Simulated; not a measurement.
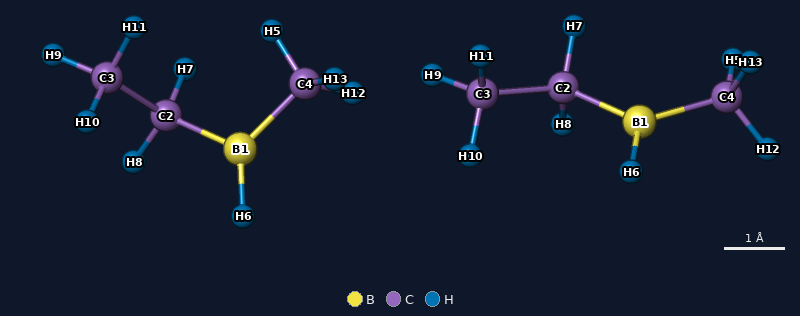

Two geometries of C3H9B, drawn at one scale. One is the start of a relaxation, the other its converged end. Style: ball-and-stick. Shown from a free direction.

These are results of RKS revPBE/def2-SVP, not measurements. Set-up: no spin polarisation; force threshold 0.03 eV/Å; at most 50 steps.

> Which one is relaxed?

The right one is the relaxed one. The run prepares an end point of a later path (reaction) calculation, from a guessed geometry. H5 moves most after the best rigid fit: 1.51 Å. By element the largest moves are H 1.51 Å, C 0.57 Å, B 0.51 Å. Among the contacts that change: C4–H5 1.089 → 1.109 Å, C2–C3 1.560 → 1.540 Å, C2–H8 1.112 → 1.125 Å, B1–C4 1.565 → 1.577 Å. Among the angles between lasting bonds that change: B1–C4–H5 100.5° → 116.0°, B1–C4–H13 119.2° → 106.3°, B1–C2–H8 113.6° → 100.7°. Groups turn about B1–C2 by about 65°, B1–C4 by about 30°. Over 27 accepted moves (34 points after the start) the energy falls by 29.4 kJ/mol. The largest force component goes from 1.1 to 0.02 eV/Å. The line search rejected the trial steps at points 3, 6, 12, 14, 24, 25, 31 of the run. The forces were under the threshold at step 7, but the run went on from there. Cost: 38 s on 2 threads of Intel(R) Xeon(R) Platinum 8488C (Sapphire Rapids) (shared host), peak memory 0.15 GiB.
